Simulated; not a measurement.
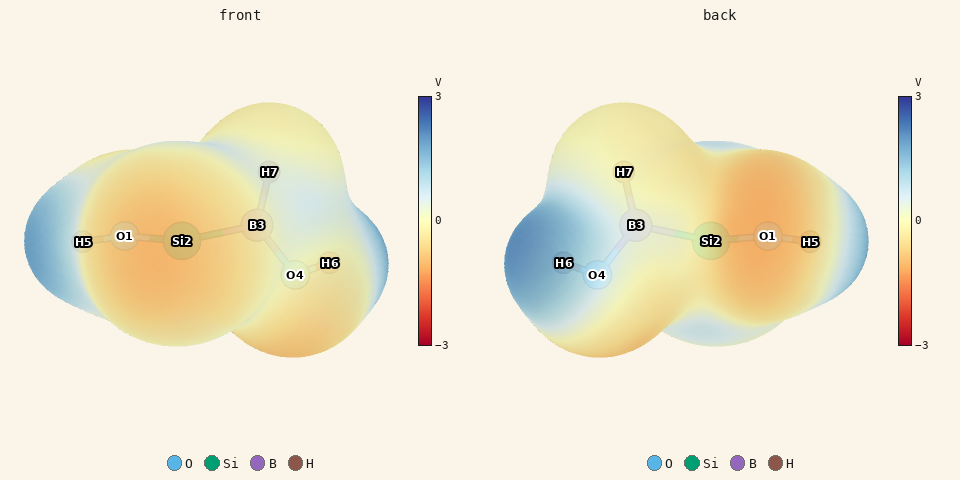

*BH3O2Si. The molecular electrostatic potential painted on the density surface at 0.001 e/bohr³, seen from the front and from behind; the colour scale runs from red (negative) to blue (positive).*

These are results of UKS PBE/def2-SVP, not measurements.

```tsv
atom	x (Å)	y (Å)	z (Å)
O	-1.1041	0.6810	-1.3756
Si	-0.1215	1.1462	-0.0547
B	0.4821	-0.7968	0.3901
O	-0.0299	-1.4134	1.4933
H	-1.5193	1.4613	-1.7898
H	0.3246	-2.3140	1.6245
H	1.3300	-1.3814	-0.2874
```

Which sites attract a positive test charge, and which a negative one?

Answer. A positive charge is drawn to the negative regions and a negative charge to the positive ones. The most negative region (about −1.2 V) lies over O1, the most positive (about +2.1 V) over H6. O1 is a likely acceptor of a hydrogen bond.

The PBE/def2-SVP relaxation behind this (7 atoms in its input) needed 21 s on 2 threads of Intel Xeon 6975P-C (Granite Rapids), with a peak memory of 0.19 GiB. The host was shared, so the time is rough. The program was a development build.
